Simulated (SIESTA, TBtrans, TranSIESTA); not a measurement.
# Transport through 3 Ge atoms in a Mo chain (relaxed at zero bias, lead layers held), part 4 of 5

Aim: the current through 3 Ge atoms in a Mo chain (relaxed at zero bias, lead layers held) as the bias grows, with the potential solved under bias. The current runs along the third cell vector; the first and last atoms are layers of the leads.

SIESTA 5.4.2, TranSIESTA 5.4.2 and TBtrans 5.4.2; PBE, numerical atomic orbitals (SZP), PseudoDojo norm-conserving files converted to PSML; Green functions with half-infinite leads (the session's first sound run).

So far, transmission at the Fermi level: step 5 (transmission at zero bias) 2.00; step 7 (bias 0.25 V) 1.99. Also open channels of the lead: step 5 6.00.

### 9. Transmission and current under bias, case first run, bias 0.5 V

This step: PBE, numerical atomic orbitals (SZP), PseudoDojo norm-conserving files converted to PSML; open system by non-equilibrium Green functions (TBtrans 5.4.2).

The input, TBT.fdf:

```
TS.Voltage 0.5 eV
%block TBT.k
  1 0 0 0.0
  0 1 0 0.0
  0 0 1 0.0
%endblock TBT.k
%block TBT.Contour.line
  from -2.0125 eV to 2.0125 eV
  delta 0.025 eV
  method mid-rule
%endblock TBT.Contour.line
TBT.T.Bulk true
TBT.DOS.Gf true
TBT.T.Eig 3
TBT.Elecs.Eta 0.0001 eV
TBT.DOS.A true
TBT.Current.Orb true
%include DEV.fdf
```

The run is started by

```console
OMP_NUM_THREADS=1 mpirun -n 4 tbtrans TBT.fdf > main.tbt0.5.out
```

The program printed:

```text
[set-up: chosen lines alone; mixer, timer, moment and ruler lines and repeats of a warning are left out throughout]
                           *  WELCOME TO TBtrans  *
reinit: Reading from file TBT.fdf
reinit: System Label: DEV
tbt: Number of transport k-points = 1
tbt: Electronic temperature (reference)             =  300.0000 K
tbt: Voltage                                        =    0.5000 Volts
tbt:           >> Electrodes <<
tbt: >> Left
tbt:   Chemical shift                               =    0.250000 eV
tbt:   Electronic temperature                       =  300.000000 K
[...]
tbt:   Electronic temperature                       =  300.000000 K
tbt:   Electrode self-energy imaginary Eta          =  0.1000E-03 eV
ts:              >> TBtrans contour <<
 Left principal cell is perfect!
 Right principal cell is perfect!
Region (7): [A]-device
  [ 5 -- 11 ]
  [ 1 -- 4 ]
  [ 5 -- 7 ]
  [ 12 -- 15 ]
  [ 9 -- 11 ]
Region (3): [TRI] device region
tbt: [memory] sum of electrode and sparse: 764.102 kB
tbt: Estimated file size of DEV.TBT.nc: 4.066 MB
[...]
Currents (ensure entire Fermi function window):
Left -> Right, V [V] / I [A]: 0.500000     V / 0.346374E-04 A
Left -> Right, V [V] / P [W]: 0.500000     V / -.777051E-05 W
```

Run time: 1.4 s. Hardware: 4 MPI ranks of Arm Neoverse V1, shared host; peak memory 0.21 GiB.

One spin; bias 0.5 V. Transmission against energy, zero at the mean Fermi level:

```csv
energy (eV),transmission
-2.000,0.00410
-1.800,0.0501
-1.600,0.0929
-1.400,0.246
-1.200,1.97
-1.175,2.07
-1.000,0.811
-0.800,0.517
-0.600,0.544
-0.400,0.758
-0.200,1.25
0.000,1.96
0.125,2.13
0.200,2.06
0.400,1.68
0.600,1.64
0.800,1.58
1.000,1.14
1.200,0.956
1.400,1.06
1.600,1.31
1.800,2.10
2.000,0.859
```

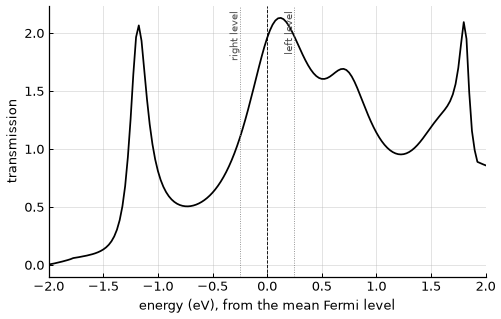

Transmission, plotted against energy.

The current is 69.3 μA for both spins, so I/V is 1.79 G0. TBtrans prints one spin, half of that.

### 10. The open system under bias, case first run, bias 0.75 V

This step: PBE, numerical atomic orbitals (SZP), PseudoDojo norm-conserving files converted to PSML; open system by non-equilibrium Green functions (TranSIESTA 5.4.2).

The bias moves on to 0.75 V from the last converged density.

The input, DEV.fdf:

```
SystemLabel DEV
NumberOfAtoms 15
NumberOfSpecies 2
%block ChemicalSpeciesLabel
  1 42 Mo
  2 32 Ge
%endblock ChemicalSpeciesLabel
LatticeConstant 1.0 Ang
%block LatticeVectors
  9.000000 0.000000 0.000000
  0.000000 9.000000 0.000000
  0.000000 0.000000 34.023000
%endblock LatticeVectors
AtomicCoordinatesFormat Ang
%block AtomicCoordinatesAndAtomicSpecies
  4.500000 4.500000 1.125000 1
  4.500000 4.500000 3.375000 1
  4.500000 4.500000 5.625000 1
  4.500000 4.500000 7.875000 1
  4.500000 4.500000 10.345305 1
  4.500000 4.500000 12.333654 1
  4.500000 4.500000 14.793521 2
  4.500000 4.500000 17.011525 2
  4.500000 4.500000 19.229517 2
  4.500000 4.500000 21.689342 1
  4.500000 4.500000 23.677713 1
  4.500000 4.500000 26.148000 1
  4.500000 4.500000 28.398000 1
  4.500000 4.500000 30.648000 1
  4.500000 4.500000 32.898000 1
%endblock AtomicCoordinatesAndAtomicSpecies
XC.Functional GGA
XC.Authors PBE
PAO.BasisSize SZP
PAO.EnergyShift 0.01 Ry
PAO.SplitNorm 0.15
Mesh.Cutoff 300 Ry
ElectronicTemperature 300 K
Spin non-polarized
MaxSCFIterations 120
SCF.MustConverge true
SCF.DM.Tolerance 0.002
SCF.H.Tolerance 0.03 eV
TS.SCF.DM.Tolerance 0.0001
TS.SCF.H.Tolerance 3.675e-04 Ry
SCF.Mixer.Method Pulay
SCF.Mixer.Weight 0.1
SCF.Mixer.History 4
WriteMullikenPop 1
%block kgrid.MonkhorstPack
  1 0 0 0.0
  0 1 0 0.0
  0 0 5 0.0
%endblock kgrid.MonkhorstPack
%block TS.Elecs
  Left
  Right
%endblock TS.Elecs
%block TS.Elec.Left
  HS ELEC.TSHS
  DM-init bulk
  chemical-potential Left
  semi-inf-direction -A3
  electrode-position 1
  bulk true
  Eta 0.0001 eV
  Out-of-core true
  tbt.Out-of-core false
%endblock TS.Elec.Left
%block TS.Elec.Right
  HS ELEC.TSHS
  DM-init bulk
  chemical-potential Right
  semi-inf-direction +A3
  electrode-position end -1
  bulk true
  Eta 0.0001 eV
  Out-of-core true
  tbt.Out-of-core false
%endblock TS.Elec.Right
%block TS.ChemPots
  Left
  Right
%endblock TS.ChemPots
%block TS.ChemPot.Left
  mu V/2
  contour.eq
    begin
      C-Left
      T-Left
    end
%endblock TS.ChemPot.Left
%block TS.Contour.C-Left
  part circle
  from -80.0 eV + V/2 to -10 kT + V/2
  points 40
  method g-legendre
%endblock TS.Contour.C-Left
%block TS.Contour.T-Left
  part tail
  from prev to inf
  points 10
  method g-fermi
%endblock TS.Contour.T-Left
%block TS.ChemPot.Right
  mu -V/2
  contour.eq
    begin
      C-Right
      T-Right
    end
%endblock TS.ChemPot.Right
%block TS.Contour.C-Right
  part circle
  from -80.0 eV - V/2 to -10 kT - V/2
  points 40
  method g-legendre
%endblock TS.Contour.C-Right
%block TS.Contour.T-Right
  part tail
  from prev to inf
  points 10
  method g-fermi
%endblock TS.Contour.T-Right
TS.Elecs.Neglect.Principal true
TS.Contours.Eq.Pole 2.5 eV
%block TS.Contours.nEq
  neq
%endblock TS.Contours.nEq
%block TS.Contour.nEq.neq
  part line
  from -|V|/2 - 5 kT to |V|/2 + 5 kT
  delta 0.02 eV
  method mid-rule
%endblock TS.Contour.nEq.neq
SaveElectrostaticPotential true
DM.UseSaveDM true
SolutionMethod transiesta
TS.Voltage 0.75 eV
TS.SCF.dQ.Converge false
TS.Contours.nEq.Eta 0.005 eV
```

The run is started by

```console
OMP_NUM_THREADS=1 mpirun -n 4 siesta DEV.fdf > main.scf0.75.out
```

The program printed:

```text
[...]
initatomlists: Number of atoms, orbitals, and projectors:     15   198   270
siesta: k-grid: Number of k-points = 3
ts: Voltage                                         =    0.7500 Volts
Attempting to read DM, EDM from TSDE file... Succeeded...
InitMesh: MESH = 96 x 96 x 360 = 3317760
[...]
iscf     Eharris(eV)        E_KS(eV)     FreeEng(eV)     dDmax    Ef(eV) dHmax(eV)
[...]
ts-scf:   20   -36881.389366   -36881.368591   -36881.368591  0.000282 -4.017574  0.002812
ts-q:   100.689    55.163    -1.002    55.163    -1.126 -0.276E+00
[...]
ts-q:   100.689    55.163    -1.002    55.163    -1.125 -0.276E+00
ts-scf:   23   -36881.362840   -36881.367999   -36881.367999  0.000098 -4.017574  0.001852
[...]
SCF Convergence by DM+H criterion
max |DM_out - DM_in|         :     0.0000977770
max |H_out - H_in|      (eV) :     0.0018518369
     Q(TS) - Q(dev)          :    -0.2762463731
SCF cycle converged after 23 iterations
Total charge                  [Q]  :    209.72375
Excess charge                [dQ]  : -2.76246E-01
siesta:         Total =  -30129.789209
siesta:         Fermi =      -4.017574
dhscf: Vacuum level (max, mean) =    0.653808   -0.060847 eV
Job completed
```

Run time: 25 s. Hardware: 4 MPI ranks; peak memory 1.2 GiB.

The potential energy less that at 0 V, bias 0.75 V oscillates, so the rows of the table below give means over windows of 2.5 Å about each position, cut where the curve ends. Its maxima inside the range that stand out by 2 % of the span (Å: eV): 9.0: 0.432, 12.3: 0.347, 14.6: 0.0286, 18.6: 0.111, 22.8: -0.133, 29.0: -0.348. Its minima: 5.0: 0.349, 10.8: 0.241, 13.8: 0.00555, 15.7: 0.00243, 21.6: -0.295, 24.9: -0.498.

Electrostatic, mean over the points within 1.5 Å of the atoms' projections. Potential energy less that at 0 V, bias 0.75 V against z; means over each step:

| z (Å) | potential energy less that at 0 V, bias 0.75 V (eV) |
| --- | --- |
| 0.0 | 0.371 |
| 2.5 | 0.359 |
| 5.0 | 0.351 |
| 7.5 | 0.370 |
| 10.0 | 0.330 |
| 12.5 | 0.209 |
| 15.0 | 0.0152 |
| 17.5 | 0.0514 |
| 20.0 | -0.0193 |
| 22.5 | -0.208 |
| 25.0 | -0.417 |
| 27.5 | -0.365 |
| 30.0 | -0.351 |
| 32.5 | -0.366 |

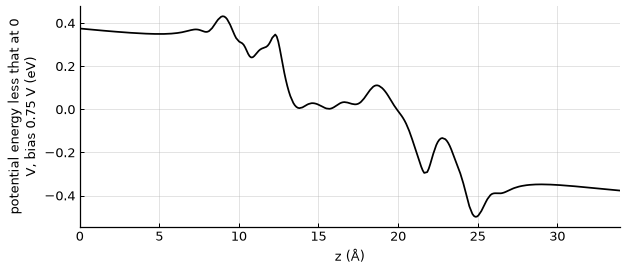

Potential energy less that at 0 V, bias 0.75 V, plotted against z.

The open region is not held to a fixed charge; it ends 0.28 electron under neutrality, which is much: levels can be shifted. The potential overshoots the leads' levels inside the junction.

### 11. Transmission and current under bias, case first run, bias 0.75 V

This step: PBE, numerical atomic orbitals (SZP), PseudoDojo norm-conserving files converted to PSML; open system by non-equilibrium Green functions (TBtrans 5.4.2).

Edit TBT.fdf of step 9 so:

```diff
@@ -1,2 +1,2 @@
-TS.Voltage 0.5 eV
+TS.Voltage 0.75 eV
 %block TBT.k
```

The run is started by

```console
OMP_NUM_THREADS=1 mpirun -n 4 tbtrans TBT.fdf > main.tbt0.75.out
```

The program printed:

```text
[set-up: chosen lines alone; mixer, timer, moment and ruler lines and repeats of a warning are left out throughout]
                           *  WELCOME TO TBtrans  *
reinit: Reading from file TBT.fdf
reinit: System Label: DEV
tbt: Number of transport k-points = 1
tbt: Electronic temperature (reference)             =  300.0000 K
tbt: Voltage                                        =    0.7500 Volts
tbt:           >> Electrodes <<
tbt: >> Left
tbt:   Chemical shift                               =    0.375000 eV
tbt:   Electronic temperature                       =  300.000000 K
[...]
tbt:   Electronic temperature                       =  300.000000 K
tbt:   Electrode self-energy imaginary Eta          =  0.1000E-03 eV
ts:              >> TBtrans contour <<
 Left principal cell is perfect!
 Right principal cell is perfect!
Region (7): [A]-device
  [ 5 -- 11 ]
  [ 1 -- 4 ]
  [ 5 -- 7 ]
  [ 12 -- 15 ]
  [ 9 -- 11 ]
Region (3): [TRI] device region
tbt: [memory] sum of electrode and sparse: 764.102 kB
tbt: Estimated file size of DEV.TBT.nc: 4.066 MB
[...]
Currents (ensure entire Fermi function window):
Left -> Right, V [V] / I [A]: 0.750000     V / 0.476137E-04 A
Left -> Right, V [V] / P [W]: 0.750000     V / -.153587E-04 W
```

Elapsed: 1.4 s, on 4 MPI ranks; peak memory 0.21 GiB.

One spin; bias 0.75 V. The transmission by energy, zero at the mean Fermi level:

```csv
energy (eV),transmission
-2.0000,0.0449
-1.7500,0.0386
-1.5000,0.107
-1.2500,0.985
-1.1500,2.05
-1.0000,0.899
-0.7500,0.519
-0.5000,0.614
-0.2500,1.05
0.0000,1.90
0.1500,2.13
0.2500,2.02
0.5000,1.64
0.7500,1.63
1.0000,1.09
1.2500,0.900
1.5000,1.10
1.7500,1.34
2.0000,0.883
```

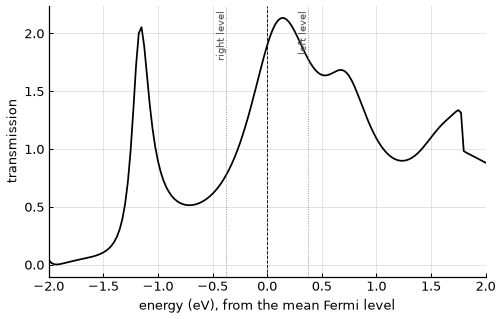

Transmission against energy.

The current is 95.2 μA for both spins, so I/V is 1.64 G0. TBtrans prints one spin, half of that. It rests on the potential of the step before, which overshoots the leads' levels, so it shares that doubt. By hand: Landauer's sum over the window from -0.375 to 0.375 eV: T at five even points is 0.776, 1.23, 1.90, 2.11, 1.78, Simpson's rule gives a mean of 1.64, and I ≈ 77.48 µS × 1.64 × 0.75 V = 95.5 μA, with sharp Fermi edges.

### 12. Transmission and current under bias, case first run, bias 1 V

The self-consistent run for this step, of the same form as before, is left out; it ended after 29 cycles with 0.27 electron out of balance. Its potential overshoots the leads' levels.

Edit TBT.fdf of step 11 so:

```diff
@@ -1,2 +1,2 @@
-TS.Voltage 0.75 eV
+TS.Voltage 1.0 eV
 %block TBT.k
```

The run is started by

```console
OMP_NUM_THREADS=1 mpirun -n 4 tbtrans TBT.fdf > main.tbt1.out
```

The program printed:

```text
[set-up: chosen lines alone; mixer, timer, moment and ruler lines and repeats of a warning are left out throughout]
                           *  WELCOME TO TBtrans  *
reinit: Reading from file TBT.fdf
reinit: System Label: DEV
tbt: Number of transport k-points = 1
tbt: Electronic temperature (reference)             =  300.0000 K
tbt: Voltage                                        =    1.0000 Volts
tbt:           >> Electrodes <<
tbt: >> Left
tbt:   Chemical shift                               =    0.500000 eV
tbt:   Electronic temperature                       =  300.000000 K
[...]
tbt:   Electronic temperature                       =  300.000000 K
tbt:   Electrode self-energy imaginary Eta          =  0.1000E-03 eV
ts:              >> TBtrans contour <<
 Left principal cell is perfect!
 Right principal cell is perfect!
Region (7): [A]-device
  [ 5 -- 11 ]
  [ 1 -- 4 ]
  [ 5 -- 7 ]
  [ 12 -- 15 ]
  [ 9 -- 11 ]
Region (3): [TRI] device region
tbt: [memory] sum of electrode and sparse: 764.102 kB
tbt: Estimated file size of DEV.TBT.nc: 4.066 MB
[...]
Currents (ensure entire Fermi function window):
Left -> Right, V [V] / I [A]:  1.00000     V / 0.584704E-04 A
Left -> Right, V [V] / P [W]:  1.00000     V / -.241243E-04 W
```

Run time: 1.4 s. Hardware: 4 MPI ranks; peak memory 0.22 GiB.

One spin; bias 1 V. Table of transmission by energy, zero at the mean Fermi level:

```csv
energy (eV),transmission
-2.000,0.812
-1.800,0.00587
-1.600,0.0485
-1.400,0.154
-1.200,1.35
-1.125,2.03
-1.000,1.03
-0.800,0.559
-0.600,0.540
-0.400,0.706
-0.200,1.12
0.000,1.80
0.175,2.14
0.200,2.13
0.400,1.81
0.600,1.67
0.800,1.49
1.000,1.03
1.200,0.835
1.400,0.884
1.600,1.06
1.625,1.06
1.800,0.999
2.000,0.915
```

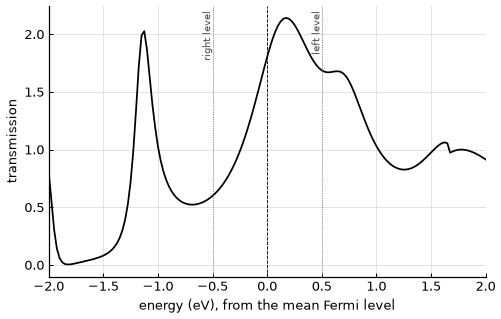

Transmission, plotted against energy.

The current is 117 μA for both spins, so I/V is 1.51 G0. TBtrans prints one spin, half of that. It rests on the potential of the step before, which overshoots the leads' levels, so it shares that doubt.

### 13. Transmission and current under bias, case first run, bias 1.25 V

The self-consistent run for this step, of the same form as before, is left out; it ended after 26 cycles with 0.27 electron out of balance. Its potential overshoots the leads' levels.

Edit TBT.fdf of step 12 so:

```diff
@@ -1,2 +1,2 @@
-TS.Voltage 1.0 eV
+TS.Voltage 1.25 eV
 %block TBT.k
```

The run is started by

```console
OMP_NUM_THREADS=1 mpirun -n 4 tbtrans TBT.fdf > main.tbt1.25.out
```

The program printed:

```text
[set-up: chosen lines alone; mixer, timer, moment and ruler lines and repeats of a warning are left out throughout]
                           *  WELCOME TO TBtrans  *
reinit: Reading from file TBT.fdf
reinit: System Label: DEV
tbt: Number of transport k-points = 1
tbt: Electronic temperature (reference)             =  300.0000 K
tbt: Voltage                                        =    1.2500 Volts
tbt:           >> Electrodes <<
tbt: >> Left
tbt:   Chemical shift                               =    0.625000 eV
tbt:   Electronic temperature                       =  300.000000 K
[...]
tbt:   Electronic temperature                       =  300.000000 K
tbt:   Electrode self-energy imaginary Eta          =  0.1000E-03 eV
ts:              >> TBtrans contour <<
 Left principal cell is perfect!
 Right principal cell is perfect!
Region (7): [A]-device
  [ 5 -- 11 ]
  [ 1 -- 4 ]
  [ 5 -- 7 ]
  [ 12 -- 15 ]
  [ 9 -- 11 ]
Region (3): [TRI] device region
tbt: [memory] sum of electrode and sparse: 764.102 kB
tbt: Estimated file size of DEV.TBT.nc: 4.066 MB
[...]
Currents (ensure entire Fermi function window):
Left -> Right, V [V] / I [A]:  1.25000     V / 0.681921E-04 A
Left -> Right, V [V] / P [W]:  1.25000     V / -.338699E-04 W
```

It took 1.4 s on 4 MPI ranks; peak memory 0.22 GiB.

One spin; bias 1.25 V. The transmission by energy, zero at the mean Fermi level:

| energy (eV) | transmission |
| --- | --- |
| -2.0000 | 0.676 |
| -1.9250 | 0.848 |
| -1.7500 | 0.0117 |
| -1.5000 | 0.0578 |
| -1.2500 | 0.522 |
| -1.1000 | 2.01 |
| -1.0000 | 1.18 |
| -0.7500 | 0.547 |
| -0.5000 | 0.579 |
| -0.2500 | 0.912 |
| 0.0000 | 1.68 |
| 0.2000 | 2.15 |
| 0.2500 | 2.14 |
| 0.5000 | 1.74 |
| 0.7500 | 1.55 |
| 1.0000 | 0.962 |
| 1.2500 | 0.743 |
| 1.5000 | 0.811 |
| 1.7500 | 0.966 |
| 2.0000 | 0.953 |

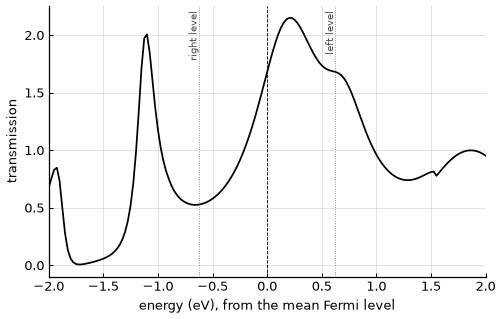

Transmission, plotted against energy.

The current is 136 μA for both spins, so I/V is 1.41 G0. TBtrans prints one spin, half of that. It rests on the potential of the step before, which overshoots the leads' levels, so it shares that doubt. By hand: Landauer's sum over the window from -0.625 to 0.625 eV: T at five even points is 0.528, 0.793, 1.68, 2.05, 1.68, Simpson's rule gives a mean of 1.41, and I ≈ 77.48 µS × 1.41 × 1.25 V = 137 μA, with sharp Fermi edges.

### 14. Transmission and current under bias, case first run, bias 1.5 V

The self-consistent run for this step, of the same form as before, is left out; it ended after 41 cycles with 0.26 electron out of balance. Its potential overshoots the leads' levels.

Edit TBT.fdf of step 13 so:

```diff
@@ -1,2 +1,2 @@
-TS.Voltage 1.25 eV
+TS.Voltage 1.5 eV
 %block TBT.k
```

The run is started by

```console
OMP_NUM_THREADS=1 mpirun -n 4 tbtrans TBT.fdf > main.tbt1.5.out
```

The program printed:

```text
[set-up: chosen lines alone; mixer, timer, moment and ruler lines and repeats of a warning are left out throughout]
                           *  WELCOME TO TBtrans  *
reinit: Reading from file TBT.fdf
reinit: System Label: DEV
tbt: Number of transport k-points = 1
tbt: Electronic temperature (reference)             =  300.0000 K
tbt: Voltage                                        =    1.5000 Volts
tbt:           >> Electrodes <<
tbt: >> Left
tbt:   Chemical shift                               =    0.750000 eV
tbt:   Electronic temperature                       =  300.000000 K
[...]
tbt:   Electronic temperature                       =  300.000000 K
tbt:   Electrode self-energy imaginary Eta          =  0.1000E-03 eV
ts:              >> TBtrans contour <<
 Left principal cell is perfect!
 Right principal cell is perfect!
Region (7): [A]-device
  [ 5 -- 11 ]
  [ 1 -- 4 ]
  [ 5 -- 7 ]
  [ 12 -- 15 ]
  [ 9 -- 11 ]
Region (3): [TRI] device region
tbt: [memory] sum of electrode and sparse: 764.102 kB
tbt: Estimated file size of DEV.TBT.nc: 4.066 MB
[...]
Currents (ensure entire Fermi function window):
Left -> Right, V [V] / I [A]:  1.50000     V / 0.770741E-04 A
Left -> Right, V [V] / P [W]:  1.50000     V / -.451195E-04 W
```

It took 1.4 s on 4 MPI ranks; peak memory 0.23 GiB.

One spin; bias 1.5 V. The transmission by energy, zero at the mean Fermi level:

```
energy (eV)  transmission
     -2.000         0.450
     -1.850         0.742
     -1.800         0.598
     -1.600        0.0143
     -1.400        0.0925
     -1.200         0.819
     -1.100          2.00
     -1.000          1.26
     -0.800         0.594
     -0.600         0.521
     -0.400         0.634
     -0.200         0.952
      0.000          1.56
      0.200          2.14
      0.250          2.16
      0.400          1.95
      0.600          1.69
      0.800          1.36
      1.000         0.886
      1.200         0.674
      1.400         0.621
      1.600         0.751
      1.800         0.935
      2.000         0.981
```

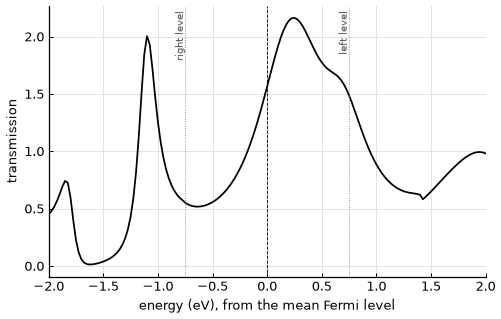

Transmission against energy.

The current is 154 μA for both spins, so I/V is 1.33 G0. TBtrans prints one spin, half of that. It rests on the potential of the step before, which overshoots the leads' levels, so it shares that doubt.

### 15. Current against voltage, case first run

This step: PBE, numerical atomic orbitals (SZP), PseudoDojo norm-conserving files converted to PSML; open system by non-equilibrium Green functions (SIESTA post-processed).

The currents of all voltages are gathered, beside the estimate that a fixed zero-bias T(E) would give.

Current through one cell, both spins against bias:

| bias (V) | self-consistent (μA) | from the zero-bias transmission (μA) |
| --- | --- | --- |
| 0.000 | 0 | 0 |
| 0.250 | 37.3 | 37.4 |
| 0.500 | 69.3 | 70.1 |
| 0.750 | 95.2 | 97.0 |
| 1.000 | 117 | 120 |
| 1.250 | 136 | 141 |
| 1.500 | 154 | 162 |

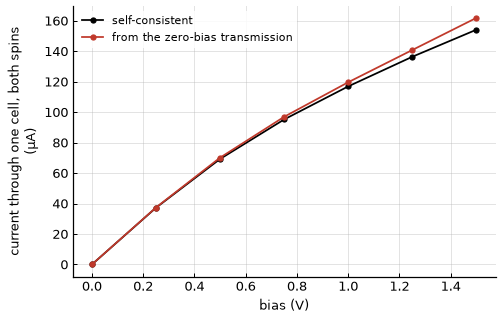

Current through one cell, both spins against bias.

[end of part 4 of 5]

[Logs are printed without paths, hosts, clocks, repeated set-up lines and the standing remarks that a program may print on its own settings, such as how far it seeks lower states.]

[Hosts, paths, dates, database ids (printed as entryN), source tags and the programs' standing remarks are cut or masked in the printed files.]

[The hand estimate by Mott's formula is printed only where it lies within 25 % of the full integral.]
